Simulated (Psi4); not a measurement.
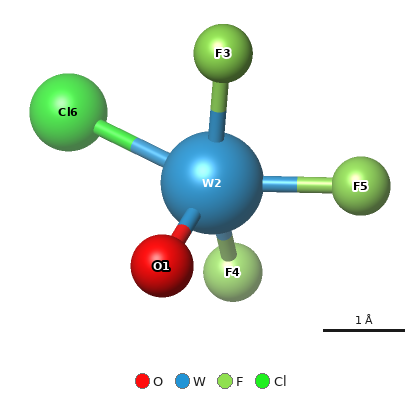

The structure as given in the input (ball-and-stick view, seen at a tilt; atoms are numbered from 1 in the order of the input). Sticks mark near contacts.

## Run report: WClOF$_{3}$, single-point calculation

- system: WClOF$_{3}$
- method: B3LYP/def2-TZVP, RKS, core potentials def2 (Psi4 1.11)

The geometry comes from this level: PBE0-D4/def2-TZVP.

## Input file (run.py)
```python
import psi4

psi4.set_memory('1600 MB')
psi4.set_num_threads(1)
psi4.set_output_file('output.dat', False)

geom = psi4.geometry("""
0 1
O     -0.310300    -1.609200     0.574400
W      0.026800    -0.087600    -0.025500
F      1.563800     0.388200     0.888900
F     -1.292900     0.158600    -1.299200
F      1.156400    -0.289700    -1.479000
Cl    -1.101600     1.375800     1.294100
symmetry c1
""")

psi4.set_options({
    'basis': 'def2-TZVP',
    'scf_type': 'df',
    'guess': 'modhuckel',
})

E = psi4.energy('b3lyp')
print(f'b3lyp energy: {E:.10f} Eh')
for k, v in sorted(psi4.core.scalar_variables().items()):
    print(f'{k:45s} {v:18.10f}')
```

Run on 1 thread of Intel Xeon (Granite Rapids), 16 GiB of memory available, shared host.

Launch command:
```bash
python run.py
```

## Log
```
Psi4 1.11 release

   => Loading Basis Set <=

    Name: DEF2-TZVP
    Role: ORBITAL
    Keyword: BASIS

    !!!  WARNING: ECP capability is in beta. Please check occupations closely.  !!!

         ---------------------------------------------------------
                                   SCF
                              RKS Reference
                        1 Threads,   1525 MiB Core
         ---------------------------------------------------------

  ==> Geometry <==

    Molecular point group: c1
    Full point group: C1

    Geometry (in Angstrom), charge = 0, multiplicity = 1:

       Center              X                  Y                   Z               Mass
    ------------   -----------------  -----------------  -----------------  -----------------
         O           -0.271114607398    -1.647367662434     0.526932480010    15.994914619570
         W            0.065985392602    -0.125767662434    -0.072967519990   183.950930920000
         F            1.602985392602     0.350032337566     0.841432480010    18.998403162730
         F           -1.253714607398     0.120432337566    -1.346667519990    18.998403162730
         F            1.195585392602    -0.327867662434    -1.526467519990    18.998403162730
         CL          -1.062414607398     1.337632337566     1.246632480010    34.968852682000

  Running in c1 symmetry.

  Rotational constants: A =      0.08926  B =      0.05828  C =      0.04853 [cm^-1]
  Rotational constants: A =   2675.94480  B =   1747.19922  C =   1454.77365 [MHz]
  Nuclear repulsion =  385.883011209019912

  Charge       = 0
  Multiplicity = 1
  Electrons    = 66
  Nalpha       = 33
  Nbeta        = 33

  ==> Algorithm <==

  SCF Algorithm Type is DF.
  DIIS enabled.
  MOM disabled.
  Fractional occupation disabled.
  Guess Type is MODHUCKEL.
  Energy threshold   = 1.00e-06
  Density threshold  = 1.00e-06
  Integral threshold = 1.00e-12

  ==> Primary Basis <==

  Basis Set: DEF2-TZVP
    Blend: DEF2-TZVP
    Number of shells: 71
    Number of basis functions: 201
    Number of Cartesian functions: 232
    Spherical Harmonics?: true
    Max angular momentum: 3

  Core potential: DEF2-TZVP
    Number of shells: 4
    Number of ECP primitives: 10
    Number of ECP core electrons: 60
    Max angular momentum: 3

  ==> DFT Potential <==

   => LibXC <=

    Version 7.1.2

   => Composite Functional: B3LYP <=

    B3LYP Hyb-GGA Exchange-Correlation Functional

    Deriv               =              1
    GGA                 =           TRUE
    Meta                =          FALSE

    Exchange Hybrid     =           TRUE
    MP2 Hybrid          =          FALSE

   => Exchange Functionals <=

    0.0800   Slater exchange
    0.7200         Becke 88

   => Exact (HF) Exchange <=

    0.2000               HF

   => Correlation Functionals <=

    0.1900   Vosko, Wilk & Nusair (VWN5_RPA)
    0.8100   Lee, Yang & Parr

   => LibXC Density Thresholds  <==

    XC_HYB_GGA_XC_B3LYP:  1.00E-15

   => Molecular Quadrature <=

    Radial Scheme          =       TREUTLER
    Pruning Scheme         =           NONE
    Nuclear Scheme         =       TREUTLER

    Blocking Scheme        =         OCTREE
    BS radius alpha        =              1
    Pruning alpha          =              1
    Radial Points          =             75
    Spherical Points       =            302
    Total Points           =         130407
    Total Blocks           =           1062
    Max Points             =            256
    Max Functions          =            188
    Weights Tolerance      =       1.00E-15

   => Loading Basis Set <=

    Name: (DEF2-TZVP AUX)
    Role: JKFIT
    Keyword: DF_BASIS_SCF

  ==> Integral Setup <==

  DFHelper Memory: AOs need 0.199 GiB; user supplied 0.641 GiB.
  SCF_SUBTYPE=INCORE selected. In-core MEM_DF algorithm will be used.
  Using in-core AOs.

  ==> MemDFJK: Density-Fitted J/K Matrices <==

    J tasked:                   Yes
    K tasked:                   Yes
    wK tasked:                   No
    Memory [MiB]:               656
    Algorithm:                 Core
    Schwarz Cutoff:           1E-12
    Mask sparsity (%):       8.1681
    Fitting Condition:        1E-10

   => Auxiliary Basis Set <=

  Basis Set: (DEF2-TZVP AUX)
    Blend: DEF2-UNIVERSAL-JKFIT
    Number of shells: 183
    Number of basis functions: 663
    Number of Cartesian functions: 868
    Spherical Harmonics?: true
    Max angular momentum: 6

  Cached 100.0% of DFT collocation blocks in 0.476 [GiB].

  Minimum eigenvalue in the overlap matrix is 2.3672591089E-03.
  Reciprocal condition number of the overlap matrix is 4.7276606547E-04.
    Using symmetric orthogonalization.

  ==> Pre-Iterations <==

   -------------------------------------------------------
    Irrep   Nso     Nmo     Nalpha   Nbeta   Ndocc  Nsocc
   -------------------------------------------------------
     A        201     201      33      33      33       0
   -------------------------------------------------------
    Total     201     201      33      33      33       0
   -------------------------------------------------------

  ==> Iterations <==

                           Total Energy        Delta E     RMS |[F,P]|

   @DF-RKS iter   1:  -900.52992877687473   -9.00530e+02   5.87684e-02 DIIS/ADIIS
   @DF-RKS iter   2:  -889.50198958535134    1.10279e+01   2.62055e-02 DIIS/ADIIS
   @DF-RKS iter   3:  -895.64266183526206   -6.14067e+00   2.12714e-02 DIIS/ADIIS
   @DF-RKS iter   4:  -902.27423669200266   -6.63157e+00   3.59086e-03 DIIS/ADIIS
   @DF-RKS iter   5:  -902.39444944426259   -1.20213e-01   2.85716e-03 DIIS/ADIIS
   @DF-RKS iter   6:  -902.50743765925495   -1.12988e-01   1.28191e-03 DIIS/ADIIS
   @DF-RKS iter   7:  -902.53078536229725   -2.33477e-02   4.56707e-04 DIIS/ADIIS
   @DF-RKS iter   8:  -902.53350196166889   -2.71660e-03   1.71215e-04 DIIS/ADIIS
   @DF-RKS iter   9:  -902.53402908932287   -5.27128e-04   5.32946e-05 DIIS
   @DF-RKS iter  10:  -902.53406450116552   -3.54118e-05   2.09638e-05 DIIS
   @DF-RKS iter  11:  -902.53406990133362   -5.40017e-06   5.60801e-06 DIIS
   @DF-RKS iter  12:  -902.53407029640039   -3.95067e-07   1.07943e-06 DIIS
   @DF-RKS iter  13:  -902.53407031429037   -1.78900e-08   4.92996e-07 DIIS
  Energy and wave function converged.

  ==> Post-Iterations <==

   Electrons on quadrature grid:
      Ntotal   =   66.0000180969 ; deviation = 1.810e-05

    Orbital Energies [Eh]
    ---------------------

    Doubly Occupied:

       1A   -101.558678     2A    -24.720239     3A    -24.719751
       4A    -24.719745     5A    -19.222447     6A     -9.492658
       7A     -7.250429     8A     -7.247216     9A     -7.247171
      10A     -3.160264    11A     -1.814224    12A     -1.809352
      13A     -1.802165    14A     -1.221812    15A     -1.205255
      16A     -1.190113    17A     -0.996823    18A     -0.855627
      19A     -0.562234    20A     -0.540341    21A     -0.536365
      22A     -0.528858    23A     -0.516996    24A     -0.487467
      25A     -0.472488    26A     -0.468956    27A     -0.450821
      28A     -0.445231    29A     -0.436381    30A     -0.416230
      31A     -0.412841    32A     -0.370386    33A     -0.367020

    Virtual:

      34A     -0.166472    35A     -0.109573    36A     -0.100225
      37A     -0.062221    38A     -0.015411    39A      0.003455
      40A      0.089338    41A      0.091007    42A      0.093221
      43A      0.169632    44A      0.192063    45A      0.211486
      46A      0.216950    47A      0.218018    48A      0.238839
      49A      0.294652    50A      0.308765    51A      0.321502
      52A      0.380734    53A      0.388114    54A      0.411413
      55A      0.421877    56A      0.455701    57A      0.481359
      58A      0.499080    59A      0.537589    60A      0.560500
      61A      0.566971    62A      0.608053    63A      0.631716
      64A      0.643696    65A      0.672077    66A      0.683674
      67A      0.691518    68A      0.719853    69A      0.726776
      70A      0.755673    71A      0.783566    72A      0.888664
      73A      0.907377    74A      0.923612    75A      0.934197
      76A      0.938033    77A      0.950135    78A      0.954955
      79A      0.995308    80A      0.997520    81A      1.009476
      82A      1.016771    83A      1.023841    84A      1.097106
      85A      1.253471    86A      1.259051    87A      1.430616
      88A      1.481638    89A      1.482983    90A      1.589875
      91A      1.624766    92A      1.714705    93A      1.721100
      94A      1.781450    95A      1.799745    96A      1.833468
      97A      1.854754    98A      1.860858    99A      1.909972
     100A      1.940280   101A      1.955239   102A      1.965105
     103A      1.972579   104A      2.006773   105A      2.009419
     106A      2.037068   107A      2.038568   108A      2.054265
     109A      2.055510   110A      2.090553   111A      2.176181
     112A      2.194165   113A      2.206305   114A      2.207113
     115A      2.229547   116A      2.270844   117A      2.318768
     118A      2.348064   119A      2.367419   120A      2.481793
     121A      2.543020   122A      2.580485   123A      2.593863
     124A      2.692765   125A      2.700173   126A      2.862985
     127A      2.936869   128A      3.213286   129A      3.216171
     130A      3.252643   131A      3.272797   132A      3.285775
     133A      3.373381   134A      3.534703   135A      3.607218
     136A      3.622435   137A      3.623389   138A      3.920418
     139A      4.003691   140A      4.069702   141A      5.039143
     142A      5.040391   143A      5.052251   144A      5.074709
     145A      5.122185   146A      5.138102   147A      5.151472
     148A      6.167142   149A      6.221256   150A      6.448980
     151A      6.449673   152A      6.647907   153A      6.782455
     154A      6.792275   155A      6.801840   156A      6.805199
     157A      6.806344   158A      6.808464   159A      6.814703
     160A      6.815510   161A      6.816039   162A      6.816068
     163A      6.817826   164A      6.817964   165A      6.818584
     166A      6.829537   167A      6.832060   168A      6.847845
     169A      6.858366   170A      6.862222   171A      6.889625
     172A      6.902130   173A      6.928523   174A      8.199581
     175A      8.216266   176A      8.217895   177A      8.226271
     178A      8.238775   179A      8.245480   180A      8.282314
     181A      8.363315   182A      8.402659   183A      8.405677
     184A      8.440899   185A      8.523251   186A      8.654624
     187A      8.738462   188A      8.759700   189A     10.661951
     190A     10.666143   191A     10.900339   192A     24.857024
     193A     42.032196   194A     42.271832   195A     42.414900
     196A     43.503050   197A     56.696797   198A     56.697797
     199A     56.856097   200A     69.855981   201A    581.624145

    Final Occupation by Irrep:
              A
    DOCC [    33 ]
    NA   [    33 ]
    NB   [    33 ]

  @DF-RKS Final Energy:  -902.53407031429037

   => Energetics <=

    Nuclear Repulsion Energy =            385.8830112090199123
    One-Electron Energy =               -2038.5643380103101663
    Two-Electron Energy =                 811.4895252025120271
    DFT Exchange-Correlation Energy =     -61.3422687155122475
    Empirical Dispersion Energy =           0.0000000000000000
    VV10 Nonlocal Energy =                  0.0000000000000000
    Total Energy =                       -902.5340703142903749

Computation Completed

Properties will be evaluated at   0.000000,   0.000000,   0.000000 [a0]

Properties computed using the SCF density matrix

 Multipole Moments:

 ------------------------------------------------------------------------------------
     Multipole            Electronic (a.u.)      Nuclear  (a.u.)        Total (a.u.)
 ------------------------------------------------------------------------------------

 L = 1.  Multiply by 2.5417464519 to convert [e a0] to [Debye]
 Dipole X            :         10.1079319          -10.2091775           -0.1012456
 Dipole Y            :        -16.8870333           17.1652031            0.2781698
 Dipole Z            :        -11.4275801           11.5298686            0.1022885
 Magnitude           :                                                    0.3131965

 ------------------------------------------------------------------------------------

	total time  =          9 seconds =       0.15 minutes
```

## Standard output
```
b3lyp energy: -902.5340703143 Eh
CURRENT ENERGY                                   -902.5340703143
CURRENT REFERENCE ENERGY                         -902.5340703143
DD SOLVATION ENERGY                                 0.0000000000
DFT FUNCTIONAL TOTAL ENERGY                      -902.5340703143
DFT TOTAL ENERGY                                 -902.5340703143
DFT VV10 ENERGY                                     0.0000000000
DFT XC ENERGY                                     -61.3422687155
GRID ELECTRONS ALPHA                               33.0000090485
GRID ELECTRONS BETA                                33.0000090485
GRID ELECTRONS TOTAL                               66.0000180969
NUCLEAR REPULSION ENERGY                          385.8830112090
ONE-ELECTRON ENERGY                             -2038.5643380103
PCM POLARIZATION ENERGY                             0.0000000000
PE ENERGY                                           0.0000000000
SCF ITERATION ENERGY                             -902.5340703143
SCF ITERATIONS                                     13.0000000000
SCF TOTAL ENERGY                                 -902.5340703143
TWO-ELECTRON ENERGY                               811.4895252025
XC GRID RADIAL POINTS                              75.0000000000
XC GRID SPHERICAL POINTS                          302.0000000000
XC GRID TOTAL POINTS                           130407.0000000000
```

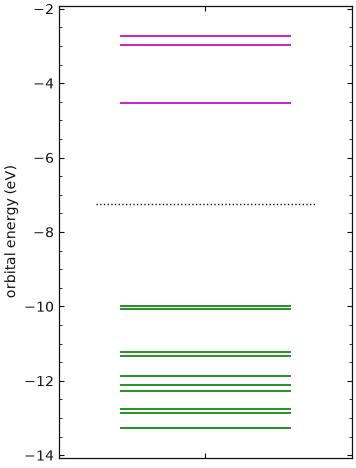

Orbital energies near the frontier; the dotted line parts filled from empty levels, and levels within 0.02 eV of each other stand side by side. Highest filled −9.99 eV, lowest empty −4.53 eV, 5.46 eV apart.

## Key numbers

- outcome: converged
- total energy: −902.534070 hartree
- basis functions: 201
- HOMO: −9.99 eV
- LUMO: −4.53 eV
- dipole moment: 0.80 D
- wall time: 10 s
- peak memory: 0.91 GiB
